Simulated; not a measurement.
# TaHF3: a trial structure relaxed, part 2 of 3

The task: take a trial cell of TaHF3 to zero force and stress.

DFT PBE, scalar-relativistic, plane waves, PAW. The steps go on from the part before.

## Step 4: A loose first relaxation

Input file input.yaml:

```yaml
crystal:
  lattice:
    - [3.9215122, 0.0, 0.0]
    - [0.0, 3.9215122, 0.0]
    - [0.0, 0.0, 18.0]
  atoms:
    - { symbol: Ta, position: [0.0, 0.0, 0.50866667] }
    - { symbol: H, position: [0.0, 0.0, 0.59703626] }
    - { symbol: F, position: [0.0, 0.5, 0.50866667] }
    - { symbol: F, position: [0.5, 0.0, 0.50866667] }
    - { symbol: F, position: [0.0, 0.0, 0.40296374] }
  periodic: [true, true, false]
basis:
  ecutwfc: 420
kpoints:
  mp_grid: { grid: [4, 4, 1] }
hamiltonian:
  xc: pbe
scf:
  occupations: { method: gaussian, width: 0.1 }
  lower_state_search: "off"
output:
  forces: true
  stress: true
  eigenvalues: true
relax:
  adjacent_minimum: "off"
  f_tol: 0.04
  max_steps: 70
  cell: { stress_2d_tol: 0.16 }
```

On the command line:

```sh
> dft run input.yaml --threads 1 --pin off --max-ram 2048MiB --backend cpu --events-out ev --progress --plain --runs-dir out
```

Log:

```text
Warning: crystal.periodic: the lattice vector that does not repeat stood 0.000° off the slab's normal, 18.000 Å along it as the deck builds it. The run solves the slab on a vector along the normal, 30.787 Å long, with every atom where it was (on the deck's vector they left 14.51 Å outside them, and the widest stretch free of ions among them is 1.90 Å). A fractional position that the run reports is one of the run's cell, which starts as this one, and not of the deck's: it goes into a deck with that cell's vectors. The slab on that cell runs as it stands in a deck that lists each atom with its symbol and moment, types crystal.periodic and leaves out crystal.checkpoint, crystal.saddle_side, crystal.structure_sha256, crystal.space_group, crystal.setting, crystal.reduce_to_primitive, crystal.supercell, crystal.defects and each atom's wyckoff. Where those keys changed the vectors of the plane, lay the indices of each lattice_plane and lattice_line anew on these rows. Along the normal they count this vector already. An outside_sphere can name other atoms there (type this run's as sites). In the order of the run's atom list the slab is: crystal.lattice: [[3.9215122, 0.0, 0.0], [0.0, 3.9215122, 0.0], [0.0, 0.0, 30.78661072]]; position: [0.0, 0.0, 0.2974020148977282]; position: [0.0, 0.0, 0.3490690410106955]; position: [0.0, 0.5, 0.2974020148977282]; position: [0.5, 0.0, 0.2974020148977282]; position: [0.0, 0.0, 0.23560070921636025];
Warning: RAYON_NUM_THREADS=1 ignored (pool sized by the plan → 1); use --threads N
crystal.periodic: the lattice vector that does not repeat stood 0.000° off the slab's normal, 18.000 Å along it as the deck builds it. The run solves the slab on a vector along the normal, 30.787 Å long, with every atom where it was (on the deck's vector they left 14.51 Å outside them, and the widest stretch free of ions among them is 1.90 Å). A fractional position that the run reports is one of the run's cell, which starts as this one, and not of the deck's: it goes into a deck with that cell's vectors. The slab on that cell runs as it stands in a deck that lists each atom with its symbol and moment, types crystal.periodic and leaves out crystal.checkpoint, crystal.saddle_side, crystal.structure_sha256, crystal.space_group, crystal.setting, crystal.reduce_to_primitive, crystal.supercell, crystal.defects and each atom's wyckoff. Where those keys changed the vectors of the plane, lay the indices of each lattice_plane and lattice_line anew on these rows. Along the normal they count this vector already. An outside_sphere can name other atoms there (type this run's as sites). In the order of the run's atom list the slab is: crystal.lattice: [[3.9215122, 0.0, 0.0], [0.0, 3.9215122, 0.0], [0.0, 0.0, 30.78661072]]; position: [0.0, 0.0, 0.2974020148977282]; position: [0.0, 0.0, 0.3490690410106955]; position: [0.0, 0.5, 0.2974020148977282]; position: [0.5, 0.0, 0.2974020148977282]; position: [0.0, 0.0, 0.23560070921636025];
Engine: dft, aarch64-unknown-linux-gnu
Pseudopotentials: kind: paw
Pseudopotential: Ta, paw, valence charge 13, recommended cutoff 420 eV (normal), Ta.paw
Pseudopotential: H, paw, valence charge 1, recommended cutoff 420 eV (normal), H.paw
Pseudopotential: F, paw, valence charge 7, recommended cutoff 420 eV (normal), F.paw
Functional definition: PBE
  parameter kappa = 0.804
  parameter beta = 0.06672455060314922
  exchange = pbe_x(kappa = kappa, mu = beta*pi^2/3)
  correlation = pbe_c(beta = beta)
Crystal: 5 atoms, lattice volume = 473.444 Å³
Basis set: ecut = 420 eV, 9327 PW (Γ), exchange–correlation on 54×54×432 points (8 copies of the dense FFT grid, shifted against one another)
Bands: 23, of which v1, the nominal top of the filled ones, is band 18 counted from 1 (17 counted from 0)
Symmetry: 8 space group operations
Space group: P4mm (ITA 99), of the structure as read, at distance tolerance 7.8e-5 Å
k-points: 6 of 16
Non-local potential: Ta, projectors of the file, l = 0: 3, l = 1: 2, l = 2: 2, l = 3: 1
Non-local potential: H, projectors of the file, l = 0: 2, l = 1: 1
Non-local potential: F, projectors of the file, l = 0: 2, l = 1: 2, l = 2: 1
PAW form: soft (Blöchl's): semilocal exchange-correlation on the pseudo side does not see the compensation charge
PAW one-centre angular grid: Ta, 590 points (default); XC on 64 Gauss nodes
PAW one-centre angular grid: H, 110 points (default); XC on 64 Gauss nodes
PAW one-centre angular grid: F, 110 points (default); XC on 64 Gauss nodes
Initial density: superposition of atomic densities (neutral atoms: chi_scale 0, normalization atom), corrected by the library's trained network
Initial wavefunctions: pseudopotential atomic-orbital guess
Functional: x = pbe(κ = 0.804, μ = 0.2195149727645171), c = pbe(β = 0.06672455060314922)
SCF iter   1: F=—  HF=-12373.643057 eV  |F-HF|=—  |Δ(HF+E_count)|=         —  Δρ=4.18e-3  dr2=8.81e-2  ethr=1.77e-3  ⟨swp⟩=10.3  Hψ=972  notcnv=0
preconditioner: auto → LDOS  [metal: Δε(μ)=0.043 eV  Ē_g=10.263 eV  σ=0.100 eV  W_gap=0.24  n_scr=44 (ndim 8)  ℏωp=7.8 eV  f_vac=0.828  D(μ)=5.32/eV (n_scr^D=12)  β→1.0]
SCF iter   2: F=—  HF=-12373.633110 eV  |F-HF|=—  |Δ(HF+E_count)|=   9.95e-3  Δρ=4.08e-3  dr2=5.00e-2  ethr=2.52e-4  ⟨swp⟩=2.7  Hψ=309  notcnv=0  defer=4
SCF iter   3: F=—  HF=-12373.629858 eV  |F-HF|=—  |Δ(HF+E_count)|=   3.25e-3  Δρ=2.26e-3  dr2=2.13e-2  ethr=1.43e-4  ⟨swp⟩=2.8  Hψ=305  notcnv=0  defer=4
SCF iter   4: F=—  HF=-12373.627630 eV  |F-HF|=—  |Δ(HF+E_count)|=   2.23e-3  Δρ=1.00e-3  dr2=7.97e-3  ethr=6.08e-5  ⟨swp⟩=2.0  Hψ=232  notcnv=0  defer=5
SCF iter   5: F=—  HF=-12373.626992 eV  |F-HF|=—  |Δ(HF+E_count)|=   6.38e-4  Δρ=5.03e-4  dr2=2.05e-3  ethr=2.28e-5  ⟨swp⟩=2.3  Hψ=194  notcnv=0  defer=5
SCF iter   6: F=—  HF=-12373.626904 eV  |F-HF|=—  |Δ(HF+E_count)|=   8.82e-5  Δρ=2.17e-4  dr2=3.59e-4  ethr=5.85e-6  ⟨swp⟩=3.0  Hψ=208  notcnv=0  defer=5
SCF iter   7: F=—  HF=-12373.626922 eV  |F-HF|=—  |Δ(HF+E_count)|=   1.85e-5  Δρ=1.00e-4  dr2=6.04e-5  ethr=1.03e-6  ⟨swp⟩=3.0  Hψ=228  notcnv=0  defer=5
SCF iter   8: F=—  HF=-12373.625629 eV  |F-HF|=—  |Δ(HF+E_count)|=   1.29e-3  Δρ=4.19e-5  dr2=8.84e-6  ethr=1.73e-7  ⟨swp⟩=2.2  Hψ=246  notcnv=0  defer=5
SCF iter   9: F=—  HF=-12373.625637 eV  |F-HF|=—  |Δ(HF+E_count)|=   7.49e-6  Δρ=1.60e-5  dr2=1.22e-6  ethr=2.53e-8  ⟨swp⟩=3.2  Hψ=267  notcnv=0  defer=5
SCF iter  10: F=-12373.625638 eV  HF=-12373.625638 eV  |F-HF|=2.78e-7  |Δ(HF+E_count)|=   1.15e-6  Δρ=5.16e-6  dr2=5.96e-8  ethr=2.86e-10  ⟨swp⟩=16.3  Hψ=1000  notcnv=0
SCF 1 converged in 10 iterations: F = -12373.625638 eV  dr2 = 5.96e-8
relax step   1: F+E_penalty+E_count = -12373.62563810 eV  Δ(F+E_penalty+E_count) = +0.000e0 eV  max|allowed force component| = 4.500e0 eV/Å  Δτ_max = 0.0000 Å  P = +6.524 N/m  Ω = 473.444 Å³  fix = [c, alpha, beta]  reactions: c +0.000 N/m  (10 SCF iters, dr2 threshold 1.00e-7 eV, accepted)
Crystal: 5 atoms, lattice volume = 488.620 Å³
Basis set: ecut = 420 eV, 9599 PW (Γ), exchange–correlation on 54×54×432 points (8 copies of the dense FFT grid, shifted against one another)
Initial density: handed on by an earlier stage of this run
Initial wavefunctions: those handed on with the density
iter 1 solved again at ethr=8.17e-4 eV; its pass at ethr=3.10e-3 eV (dr2=2.86e-1 eV) is discarded
SCF iter   1: F=—  HF=-12374.323677 eV  |F-HF|=—  |Δ(HF+E_count)|=         —  Δρ=7.30e-3  dr2=2.85e-1  ethr=8.17e-4  ⟨swp⟩=1.5  Hψ=1011  notcnv=0
preconditioner: auto → LDOS  [metal: Δε(μ)=0.039 eV  Ē_g=10.030 eV  σ=0.100 eV  W_gap=0.22  n_scr=44 (ndim 8)  ℏωp=7.7 eV  f_vac=0.829  D(μ)=5.02/eV (n_scr^D=12)  β→1.0]
SCF iter   2: F=—  HF=-12374.235280 eV  |F-HF|=—  |Δ(HF+E_count)|=   8.84e-2  Δρ=2.74e-3  dr2=2.68e-2  ethr=8.15e-4  ⟨swp⟩=5.2  Hψ=288  notcnv=0
SCF iter   3: F=—  HF=-12374.240158 eV  |F-HF|=—  |Δ(HF+E_count)|=   4.88e-3  Δρ=1.20e-3  dr2=8.01e-3  ethr=7.64e-5  ⟨swp⟩=2.5  Hψ=282  notcnv=0  defer=4
SCF iter   4: F=—  HF=-12374.242349 eV  |F-HF|=—  |Δ(HF+E_count)|=   2.19e-3  Δρ=1.33e-3  dr2=7.05e-3  ethr=2.29e-5  ⟨swp⟩=3.0  Hψ=257  notcnv=0  defer=4
SCF iter   5: F=—  HF=-12374.240933 eV  |F-HF|=—  |Δ(HF+E_count)|=   1.42e-3  Δρ=5.46e-4  dr2=1.50e-3  ethr=2.02e-5  ⟨swp⟩=2.3  Hψ=207  notcnv=0  defer=4
SCF iter   6: F=—  HF=-12374.240784 eV  |F-HF|=—  |Δ(HF+E_count)|=   1.48e-4  Δρ=2.97e-4  dr2=6.86e-4  ethr=4.27e-6  ⟨swp⟩=2.3  Hψ=196  notcnv=0  defer=4
SCF iter   7: F=—  HF=-12374.240876 eV  |F-HF|=—  |Δ(HF+E_count)|=   9.18e-5  Δρ=1.61e-4  dr2=1.86e-4  ethr=1.96e-6  ⟨swp⟩=2.0  Hψ=160  notcnv=0  defer=4
SCF iter   8: F=—  HF=-12374.240016 eV  |F-HF|=—  |Δ(HF+E_count)|=   8.60e-4  Δρ=3.26e-5  dr2=7.26e-6  ethr=5.31e-7  ⟨swp⟩=3.2  Hψ=294  notcnv=0  defer=4
iter 9 did not close the SCF: its close was put off until two iterations running show no level that it waits for move by more than its bar (scf_convergence_deferred on its scf_iter line)
SCF iter   9: F=-12374.240043 eV  HF=-12374.240041 eV  |F-HF|=2.07e-6  |Δ(HF+E_count)|=   2.53e-5  Δρ=8.13e-6  dr2=2.26e-7  ethr=1.43e-9  ⟨swp⟩=14.5  Hψ=965  notcnv=0
iter 10 did not close the SCF: its close was put off until two iterations running show no level that it waits for move by more than its bar (scf_convergence_deferred on its scf_iter line)
SCF iter  10: F=-12374.240043 eV  HF=-12374.240043 eV  |F-HF|=2.18e-7  |Δ(HF+E_count)|=   1.95e-6  Δρ=1.81e-6  dr2=1.26e-8  ethr=6.46e-10  ⟨swp⟩=5.7  Hψ=613  notcnv=0
SCF iter  11: F=-12374.240043 eV  HF=-12374.240043 eV  |F-HF|=2.43e-8  |Δ(HF+E_count)|=   1.98e-7  Δρ=5.55e-7  dr2=1.48e-9  ethr=3.61e-11  ⟨swp⟩=3.0  Hψ=516  notcnv=0
SCF 2 converged in 11 iterations: F = -12374.240043 eV  dr2 = 1.48e-9
relax step   2: F+E_penalty+E_count = -12374.24004346 eV  Δ(F+E_penalty+E_count) = -6.144e-1 eV  max|allowed force component| = 3.273e-1 eV/Å  Δτ_max = 0.1955 Å  P = +3.012 N/m  Ω = 488.620 Å³  energy of the carried Pulay correction = -7.306e-3 eV  fix = [c, alpha, beta]  reactions: c +0.000 N/m  (11 SCF iters, dr2 threshold 5.00e-7 eV, accepted)
Crystal: 5 atoms, lattice volume = 500.254 Å³
Basis set: ecut = 420 eV, 9791 PW (Γ), exchange–correlation on 54×54×432 points (8 copies of the dense FFT grid, shifted against one another)
iter 1 solved again at ethr=1.72e-5 eV; its pass at ethr=3.10e-3 eV (dr2=6.01e-3 eV) is discarded
SCF iter   1: F=—  HF=-12374.289670 eV  |F-HF|=—  |Δ(HF+E_count)|=         —  Δρ=1.06e-3  dr2=5.95e-3  ethr=1.72e-5  ⟨swp⟩=2.2  Hψ=987  notcnv=0
preconditioner: auto → LDOS  [metal: Δε(μ)=0.033 eV  Ē_g=9.780 eV  σ=0.100 eV  W_gap=0.18  n_scr=44 (ndim 8)  ℏωp=7.6 eV  f_vac=0.829  D(μ)=5.11/eV (n_scr^D=12)  β→1.0]
SCF iter   2: F=—  HF=-12374.287360 eV  |F-HF|=—  |Δ(HF+E_count)|=   2.31e-3  Δρ=8.17e-4  dr2=2.23e-3  ethr=1.70e-5  ⟨swp⟩=2.3  Hψ=232  notcnv=0
SCF iter   3: F=—  HF=-12374.287629 eV  |F-HF|=—  |Δ(HF+E_count)|=   2.69e-4  Δρ=7.74e-4  dr2=1.63e-3  ethr=6.38e-6  ⟨swp⟩=2.8  Hψ=236  notcnv=0
SCF iter   4: F=—  HF=-12374.287402 eV  |F-HF|=—  |Δ(HF+E_count)|=   2.27e-4  Δρ=2.31e-4  dr2=1.55e-4  ethr=4.64e-6  ⟨swp⟩=2.5  Hψ=197  notcnv=0
SCF iter   5: F=—  HF=-12374.286376 eV  |F-HF|=—  |Δ(HF+E_count)|=   1.03e-3  Δρ=6.17e-5  dr2=1.23e-5  ethr=4.41e-7  ⟨swp⟩=3.2  Hψ=298  notcnv=0
SCF iter   6: F=—  HF=-12374.286394 eV  |F-HF|=—  |Δ(HF+E_count)|=   1.81e-5  Δρ=1.29e-5  dr2=9.08e-7  ethr=3.52e-8  ⟨swp⟩=3.0  Hψ=306  notcnv=0
SCF iter   7: F=-12374.286398 eV  HF=-12374.286397 eV  |F-HF|=1.35e-6  |Δ(HF+E_count)|=   3.00e-6  Δρ=4.19e-6  dr2=2.11e-7  ethr=1.43e-9  ⟨swp⟩=11.0  Hψ=747  notcnv=0
the search or the solves at the SCF's close seem to have found levels that the self-consistency loop had missed (the run counts 1). By its estimate they hold under 1e-12 electrons; where the run keeps them, the occupations were computed again with them
SCF 3 converged in 7 iterations: F = -12374.286398 eV  dr2 = 2.11e-7
relax step   3: F+E_penalty+E_count = -12374.28639809 eV  Δ(F+E_penalty+E_count) = -4.635e-2 eV  max|allowed force component| = 1.742e-1 eV/Å  Δτ_max = 0.0121 Å  P = +0.995 N/m  Ω = 500.254 Å³  energy of the carried Pulay correction = -1.275e-2 eV  fix = [c, alpha, beta]  reactions: c +0.000 N/m  (7 SCF iters, dr2 threshold 5.00e-7 eV, accepted)
[... 13 lines left out ...]
relax step   4: F+E_penalty+E_count = -12374.28863801 eV  Δ(F+E_penalty+E_count) = -2.240e-3 eV  max|allowed force component| = 2.943e-1 eV/Å  Δτ_max = 0.0155 Å  P = -0.255 N/m  Ω = 508.397 Å³  energy of the carried Pulay correction = -1.649e-2 eV  fix = [c, alpha, beta]  reactions: c -0.000 N/m  (8 SCF iters, dr2 threshold 5.00e-7 eV, accepted)
[... 13 lines left out ...]
relax step   5: F+E_penalty+E_count = -12374.29120369 eV  Δ(F+E_penalty+E_count) = -2.566e-3 eV  max|allowed force component| = 2.491e-2 eV/Å  Δτ_max = 0.0079 Å  P = -0.029 N/m  Ω = 506.801 Å³  energy of the carried Pulay correction = -1.576e-2 eV  fix = [c, alpha, beta]  reactions: c -0.000 N/m  (8 SCF iters, dr2 threshold 5.00e-7 eV, accepted)
[... 14 lines left out ...]
relax step   6: F+E_penalty+E_count = -12374.31848136 eV  Δ(F+E_penalty+E_count) = -2.728e-2 eV  max|allowed force component| = 2.315e-2 eV/Å  Δτ_max = 0.0000 Å  P = +0.348 N/m  Ω = 506.801 Å³  fix = [c, alpha, beta]  reactions: c +0.000 N/m  stress off target by 3.48e-1 N/m on what of the cell is left free  SCF on the basis re-selected at this cell (its energy is not comparable with the rows above)  (9 SCF iters)
[... 13 lines left out ...]
relax step   7: F+E_penalty+E_count = -12374.31828325 eV  Δ(F+E_penalty+E_count) = +1.981e-4 eV  max|allowed force component| = 1.579e-2 eV/Å  Δτ_max = 0.0017 Å  P = +0.030 N/m  Ω = 509.088 Å³  energy of the carried Pulay correction = -1.084e-3 eV  fix = [c, alpha, beta]  reactions: c +0.000 N/m  (7 SCF iters, dr2 threshold 1.66e-7 eV, accepted)
iter 1 solved again at ethr=1.74e-7 eV; its pass at ethr=3.10e-3 eV (dr2=6.09e-5 eV) is discarded
SCF iter   1: F=—  HF=-12374.319523 eV  |F-HF|=—  |Δ(HF+E_count)|=         —  Δρ=2.95e-5  dr2=5.77e-7  ethr=1.74e-7  ⟨swp⟩=5.3  Hψ=1466  notcnv=0
preconditioner: auto → LDOS  [metal: Δε(μ)=0.030 eV  Ē_g=9.621 eV  σ=0.100 eV  W_gap=0.17  n_scr=44 (ndim 8)  ℏωp=7.5 eV  f_vac=0.829  D(μ)=5.15/eV (n_scr^D=12)  β→1.0]
SCF iter   2: F=—  HF=-12374.319503 eV  |F-HF|=—  |Δ(HF+E_count)|=   1.95e-5  Δρ=2.65e-5  dr2=2.00e-6  ethr=1.65e-9  ⟨swp⟩=4.3  Hψ=385  notcnv=0
SCF iter   3: F=—  HF=-12374.319503 eV  |F-HF|=—  |Δ(HF+E_count)|=   6.08e-7  Δρ=7.97e-6  dr2=1.50e-7  ethr=1.65e-9  ⟨swp⟩=2.2  Hψ=238  notcnv=0
SCF iter   4: F=—  HF=-12374.319502 eV  |F-HF|=—  |Δ(HF+E_count)|=   6.12e-7  Δρ=3.44e-6  dr2=5.28e-8  ethr=4.29e-10  ⟨swp⟩=3.2  Hψ=276  notcnv=0
SCF iter   5: F=—  HF=-12374.319502 eV  |F-HF|=—  |Δ(HF+E_count)|=   3.92e-8  Δρ=2.06e-6  dr2=2.38e-8  ethr=1.51e-10  ⟨swp⟩=2.0  Hψ=192  notcnv=0
SCF iter   6: F=—  HF=-12374.319503 eV  |F-HF|=—  |Δ(HF+E_count)|=   8.97e-7  Δρ=9.83e-7  dr2=8.77e-9  ethr=6.79e-11  ⟨swp⟩=2.2  Hψ=195  notcnv=0
SCF iter   7: F=—  HF=-12374.319503 eV  |F-HF|=—  |Δ(HF+E_count)|=   1.56e-7  Δρ=3.83e-7  dr2=1.09e-9  ethr=2.51e-11  ⟨swp⟩=2.7  Hψ=213  notcnv=0
SCF iter   8: F=-12374.319503 eV  HF=-12374.319503 eV  |F-HF|=1.46e-8  |Δ(HF+E_count)|=   5.69e-8  Δρ=1.72e-7  dr2=2.13e-10  ethr=1.00e-12  ⟨swp⟩=8.7  Hψ=802  notcnv=0
SCF 8 converged in 8 iterations: F = -12374.319503 eV  dr2 = 2.13e-10
relax step   8: F+E_penalty+E_count = -12374.31950306 eV  Δ(F+E_penalty+E_count) = -1.220e-3 eV  max|allowed force component| = 1.535e-2 eV/Å  Δτ_max = 0.0000 Å  P = +0.038 N/m  Ω = 509.088 Å³  fix = [c, alpha, beta]  reactions: c +0.000 N/m  stress off target by 3.78e-2 N/m on what of the cell is left free  SCF on the basis re-selected at this cell (its energy is not comparable with the rows above)  (8 SCF iters)
basis re-selected at this cell: Δ(F+E_penalty+E_count) = -1.220e-3 eV, ΔP = +0.008 N/m vs the last step (what re-selecting the basis moved, of the pressure what is left beyond the Pulay correction that the steps carried, after the strain that the cell walked since its last selection, with what the two solves' SCF thresholds leave and, on support functions, any second-order correction that the steps lacked; it is no measure of the basis error at this ecutwfc). This SCF's stress stands 3.78e-2 N/m from its target on what of the cell is left free (relax.cell.stress_2d_tol is 1.60e-1 N/m) and its largest allowed force component is 1.53e-2 eV/Å (relax.f_tol is 4.00e-2 eV/Å): within both
SCF converged after 8 iterations
Free energy (F): -12374.319503 eV
Harris-Foulkes:  -12374.319503 eV  (|F-HF|=1.46e-8)
Internal energy: -12374.293759 eV  (E = F + TS)
E sigma→0 (E₀):  -12374.306631 eV
Entropy (-TS):   -0.025744 eV (-5.149 meV/atom)
Fermi energy:    -5.340770 eV
--- Per-component energies (eV) ---
  E_band       = -857.223143
  E_kinetic    = 993.324561
  E_local      = -47525.569212  (includes V_loc(G=0)·N_el)
  E_nonlocal   = 234.830498
  E_hartree    = 23133.953824
  E_xc         = -462.877366
  E_vxc        = -517.004091  (∫ρ·V_xc dr)
  E_paw        = -8998.072125  (= ΣΔE_a)
  E_vpaw       = -310.718056  (= ΣTr[D̂ρ^β])
  E_aug_tail   = 0.005170  (compensation charges beyond the density's cutoff)
  E_ewald      = 20250.110891
  E_smearing   = -0.025744  (= −TS)
  E_closure    = 0.000000  (closes the sum)
  Σ components = -12374.319503   (vs F -12374.319503, Δ=0.00e0)
--- Forces (eV/Å), atoms counted from 1 ---
  atom   1  Ta    -0.00000000     0.00000000    -0.01535487
  atom   2  H      0.00000000     0.00000000     0.00831095
  atom   3  F     -0.00000000     0.00000000     0.00441044
  atom   4  F      0.00000000     0.00000000     0.00441044
  atom   5  F     -0.00000000     0.00000000    -0.00181402
  max |Σ_I F_I| component: 3.71e-5 eV/Å
--- 2D stress c σ (N/m, compression-positive) ---
        0.037765       0.000000      -0.000000
        0.000000       0.037765       0.000000
       -0.000000       0.000000       0.000000
  P = ½ c Tr σ = 0.0378 N/m
--- Band table (eV; the first three rows and the last of 6) ---
  k-point 0: bands = ["-76.0417", "-42.6624", "-42.6624", "-42.4441", "-32.7544", "-32.5726", "-29.6817", "-14.2642", "-14.2642", "-13.5681", "-13.2008", "-13.2008", "-13.1124", "-12.2529", "-11.1907", "-11.1907", "-8.0931", "-6.2802", "-5.3471", "-5.3471", "-3.4904", "-3.4209", "-1.4512"]
  k-point 1: bands = ["-76.0414", "-42.7480", "-42.6610", "-42.4427", "-32.6732", "-32.2952", "-29.6796", "-15.4350", "-14.2253", "-13.7239", "-13.5028", "-13.3849", "-13.2760", "-12.2410", "-11.1830", "-11.0691", "-8.0158", "-5.6421", "-5.3167", "-4.8674", "-3.2250", "-1.9497", "-0.9060"]
  k-point 2: bands = ["-76.0410", "-42.8304", "-42.6596", "-42.4412", "-32.6593", "-31.9326", "-29.6776", "-16.5071", "-14.1371", "-13.9352", "-13.8245", "-13.4802", "-13.3284", "-12.2294", "-11.1746", "-10.9988", "-7.9366", "-5.2886", "-4.9947", "-4.3530", "-2.9662", "-0.9160", "0.2643"]
  k-point 5: bands = ["-76.0404", "-42.8274", "-42.8274", "-42.4384", "-31.9282", "-31.9282", "-29.6738", "-16.5466", "-16.4482", "-14.9295", "-13.9068", "-13.9068", "-12.6272", "-12.2087", "-10.9849", "-10.9849", "-7.8463", "-4.2532", "-4.2532", "-3.9767", "0.6860", "0.7285", "0.9829"]
--- Relaxed structure (6 steps of the walk, 6 accepted, 2 SCFs on fresh bases) ---
  F+E_penalty+E_count = -12374.31950306 eV   max|allowed force component| = 1.535e-2 eV/Å   (the final SCF, on the basis selected at the relaxed cell)
  cell:  # Å, volume = 509.0879 Å³
    - [4.066450048212276, 0.0, 2.6184849737096556e-128]
    - [0.0, 4.066450048212276, 0.0]
    - [2.0556936572011325e-127, 0.0, 30.78661072]
  atoms:
    - { symbol: Ta, position: [-6.642387214258154e-34, 0.0, 0.29573079125896384] }
    - { symbol: H, position: [1.5181722348299832e-33, 0.0, 0.35487912882345374] }
    - { symbol: F, position: [-1.0602035784680067e-33, 0.5, 0.2965971642025216] }
    - { symbol: F, position: [0.5, 0.0, 0.2965971642025216] }
    - { symbol: F, position: [4.788412224696264e-35, 0.0, 0.23307154643277972] }
```

Wall time 71 s (1 thread of Arm Neoverse V1, shared host); peak memory 0.54 GiB.

The steps of the relaxation:

| step | energy from step 1 (eV/cell) | largest force component (eV/Å) | area (Å²) |
| --- | --- | --- | --- |
| 1 | 0.0000 | 4.5005 | 15.378 |
| 2 | -0.6144 | 0.3273 | 15.871 |
| 3 | -0.6608 | 0.1742 | 16.249 |
| 4 | -0.6630 | 0.2943 | 16.514 |
| 5 | -0.6656 | 0.0249 | 16.462 |
| 6 | -0.6928 | 0.0231 | 16.462 |
| 7 | -0.6926 | 0.0158 | 16.536 |
| 8 | -0.6939 | 0.0153 | 16.536 |

Step 1 is the start. The plane-wave basis is chosen anew at steps 6, 8, where the geometry repeats and the energy can jump. The program itself set the box along c to 30.8 Å, to cut off the images.

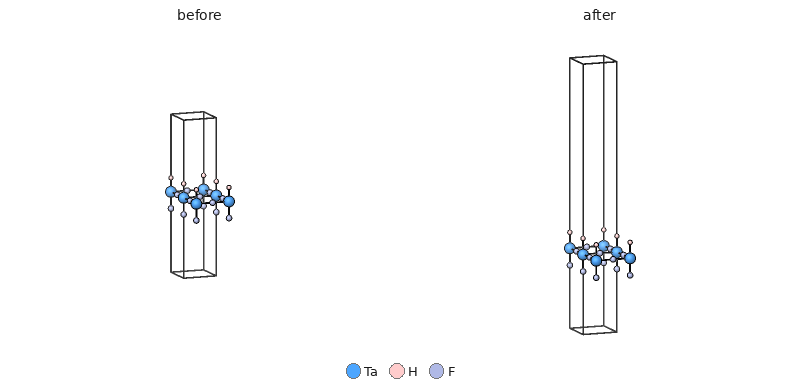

The sheet before (left) and after (right) the relaxation, at one scale.

|  | before | after |
| --- | --- | --- |
| a (Å) | 3.922 | 4.066 |
| b (Å) | 3.922 | 4.066 |
| γ (°) | 90.0 | 90.0 |
| area (Å²/atom) | 3.08 | 3.31 |
| thickness between outermost nuclei (Å) | 3.49 | 3.75 |
| shortest distance (Å) | 1.591 | 1.821 |
| layer group | p4mm (No. 55) | p4mm (No. 55) |

[end of part 2 of 3]
